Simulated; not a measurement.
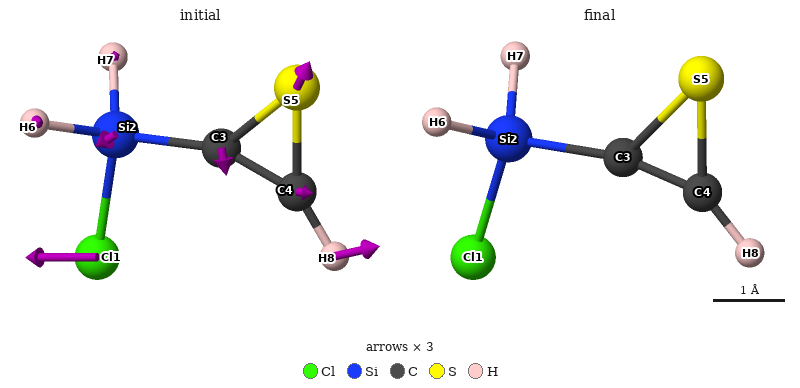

The structure of C2H3ClSSi (coarse preliminary run) before (left) and after (right) a relaxation, at one scale. The purple arrows give the displacements, 3 times their true length.

A ball-and-stick model, seen at a tilt.

The start comes from a force field.

The calculation used an electronic-structure code, RKS PBE-D4/def2-SVP.

Input file:
```yaml
crystal:
  periodic: [false, false, false]
  atoms:
    - {symbol: Cl, position_ang: [-2.196400, 0.618800, 0.683300]}
    - {symbol: Si, position_ang: [-0.354800, 1.114700, 0.034200]}
    - {symbol: C, position_ang: [0.406900, -0.388000, -0.136300]}
    - {symbol: C, position_ang: [0.538600, -1.676900, -0.051200]}
    - {symbol: S, position_ang: [1.945200, -1.043100, -0.581100]}
    - {symbol: H, position_ang: [0.244700, 2.024300, 1.062300]}
    - {symbol: H, position_ang: [-0.468200, 1.863500, -1.238900]}
    - {symbol: H, position_ang: [-0.024000, -2.570200, 0.172100]}
basis:
  gaussian: {orbitals: def2-SVP}
hamiltonian: {xc: pbe, dispersion: d4}
relax: {f_tol: 0.03, max_steps: 200}
```

What changed between the two?

The energy falls by 25.2 kcal/mol in 7 accepted moves (8 points after the start). Largest force component: 7.4 eV/Å at the start, 0.0088 eV/Å at the end. The line search rejected the trial step at point 3 of the run, counted from 0. The atom that moves furthest after the best rigid fit is Cl1 (0.40 Å). Largest moves by element: Cl 0.40 Å, H 0.27 Å, S 0.18 Å, Si 0.14 Å, C 0.14 Å. Some distances before and after: C3–S5 1.730 → 1.967 Å, C4–S5 1.631 → 1.792 Å, Si2–C3 1.693 → 1.836 Å, Cl1–Si2 2.015 → 2.079 Å. Bond angles that change, for instance: S5–C4–H8 147.0° → 136.9°, Si2–C3–C4 156.9° → 164.7°, Si2–C3–S5 139.6° → 132.7°. The run took roughly 40 core-seconds on a shared host.

Hardware used: 2 threads of Arm Neoverse V1. The machine was shared with other jobs. The program was a development build.
